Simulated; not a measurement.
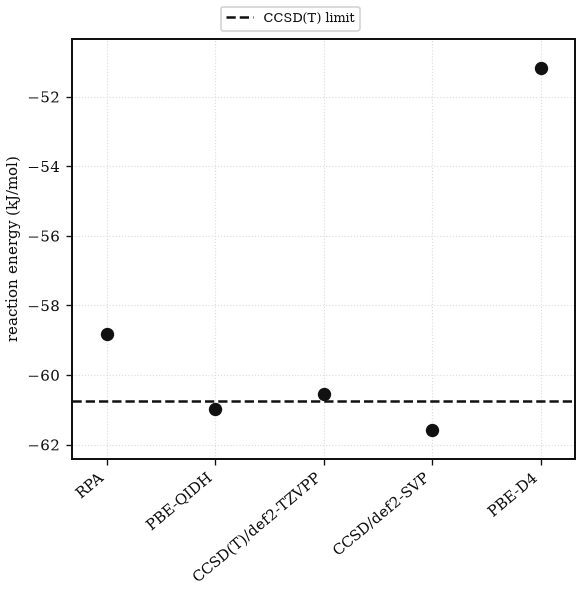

Electronic reaction energy of InSiH₄F ([F][InH][SiH3]) + H₂S (S) → InH₂SF ([F][InH][SH]) + SiH₄ ([SiH4]) (SMILES in brackets) at several levels (functionals in def2-TZVPP unless a basis is named), isolated molecules at PBE0-D4 triple-zeta geometries, minima by their frequencies, no zero-point or thermal terms. The line is frozen-core CCSD(T) at the basis limit (MP2 extrapolated from triple and quadruple zeta, plus CCSD(T) less MP2 in a smaller set). RPA and PBE-QIDH hold a correlation term that converges slowly with the basis, so part of the distance to the limit is basis error. No dispersion term is added to PBE-QIDH. The distance of CCSD(T)/def2-TZVPP and CCSD/def2-SVP to the limit includes basis error. Core potentials past Kr.

> What do zero-point energy and temperature add?

Zero-point change 2.5 kJ/mol; at 298.15 K and 1 bar the CCSD(T) limit plus thermal terms gives an enthalpy of reaction of −60.6 and a free energy of −52.1 kJ/mol (harmonic PBE0-D4 modes, ideal gas).

> Give the values.

```csv
level,kJ/mol,less CCSD(T) limit
RPA,−58.8,1.9
PBE-QIDH,−61.0,−0.2
CCSD(T)/def2-TZVPP,−60.5,0.2
CCSD/def2-SVP,−61.6,−0.8
PBE-D4,−51.2,9.6
CCSD(T) limit,−60.8,0.0
```

Note: outer-core shells are correlated without core-valence functions, which makes the correlated values less sure; spin-orbit coupling is left out, and with In it can shift these values.
